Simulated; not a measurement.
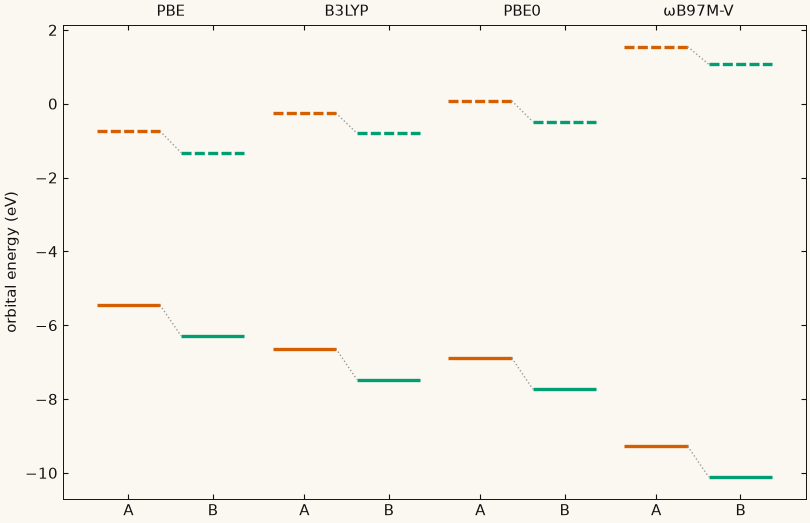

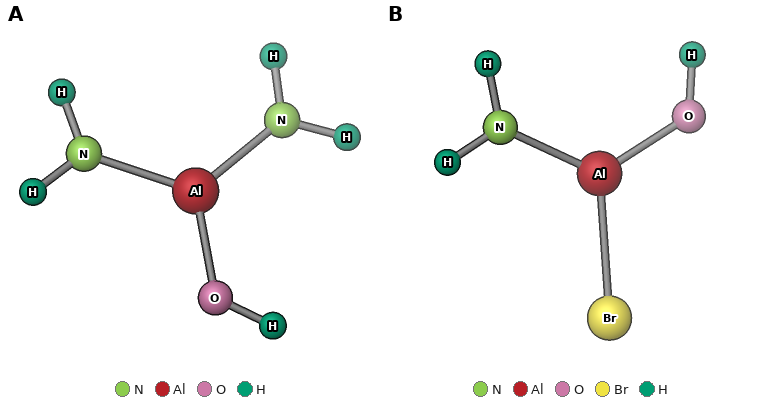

One change: A, AlN₂H₅O (SMILES [NH2][Al]([NH2])[OH]), becomes B, AlNH₃OBr (SMILES [NH2][Al]([OH])[Br]). NH₂ on Al is replaced by Br. HOMO (solid) and LUMO (dashed) computed in def2-TZVPP at PBE0-D4/def2-TZVP geometries, both minima by their frequencies, gas phase. Empty levels above zero depend strongly on the basis.

### What does the change do to HOMO and LUMO?

PBE: the HOMO falls by 0.84 eV, the LUMO falls by 0.59 eV, and the separation goes from 4.71 to 4.96 eV. B3LYP: the HOMO falls by 0.84 eV, the LUMO falls by 0.55 eV, and the separation goes from 6.38 to 6.67 eV. PBE0: the HOMO falls by 0.85 eV, the LUMO falls by 0.57 eV, and the separation goes from 6.97 to 7.24 eV. ωB97M-V: the HOMO falls by 0.84 eV, the LUMO falls by 0.48 eV, and the separation goes from 10.82 to 11.18 eV.

### Do the functionals agree on the effect?

They agree on the direction for both levels; the HOMO shift lies between −0.85 and −0.84 eV and the LUMO shift between −0.59 and −0.48 eV, while the separations themselves differ by up to 6.2 eV between functionals.
